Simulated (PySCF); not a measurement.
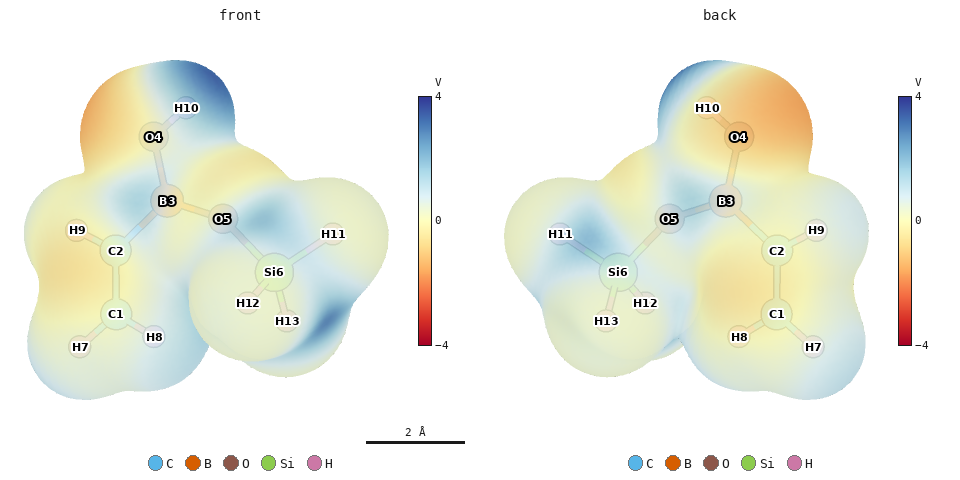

C₂H₇BO₂Si (SMILES C=CB(O)O[SiH3]). The electrostatic potential painted on the density surface at 0.004 e/bohr³, seen from the front and from behind; the colour scale runs from red (negative) to blue (positive).

Geometry: GFN2-xTB.

The calculation used PySCF, CAM-B3LYP/def2-SVPD, SCF density, gas phase.

```yaml
atoms:
  - { symbol: C, position_ang: [1.7803, 0.2904, -1.1678] }
  - { symbol: C, position_ang: [1.4144, -0.8048, -0.5160] }
  - { symbol: B, position_ang: [0.0613, -0.9825, 0.2668] }
  - { symbol: O, position_ang: [-0.0617, -2.0760, 1.0508] }
  - { symbol: O, position_ang: [-0.9606, -0.1090, 0.1884] }
  - { symbol: Si, position_ang: [-1.6663, 1.2197, -0.3789] }
  - { symbol: H, position_ang: [2.7227, 0.3741, -1.6874] }
  - { symbol: H, position_ang: [1.1426, 1.1602, -1.2037] }
  - { symbol: H, position_ang: [2.0941, -1.6476, -0.4993] }
  - { symbol: H, position_ang: [-0.8963, -2.1510, 1.5157] }
  - { symbol: H, position_ang: [-3.0637, 1.0610, 0.0263] }
  - { symbol: H, position_ang: [-1.0362, 2.3782, 0.2589] }
  - { symbol: H, position_ang: [-1.5352, 1.2878, -1.8363] }
```

**Where is the surface potential most negative and most positive?**

The most negative region (about −1.6 V, or −37 kcal/mol for a unit charge) lies over O4, the most positive (about +3.2 V, or +74 kcal/mol for a unit charge) over H10. O4 is a likely acceptor of a hydrogen bond.

**What dipole moment does the calculation give?**

Its dipole moment is 1.22 D.

Timing: the TDDFT CAM-B3LYP/def2-SVPD run behind this (13 atoms in its input) needed 30 s on one thread of Arm Neoverse V2, with a peak memory of 0.87 GiB. The host was shared with other jobs, which can slow a run.
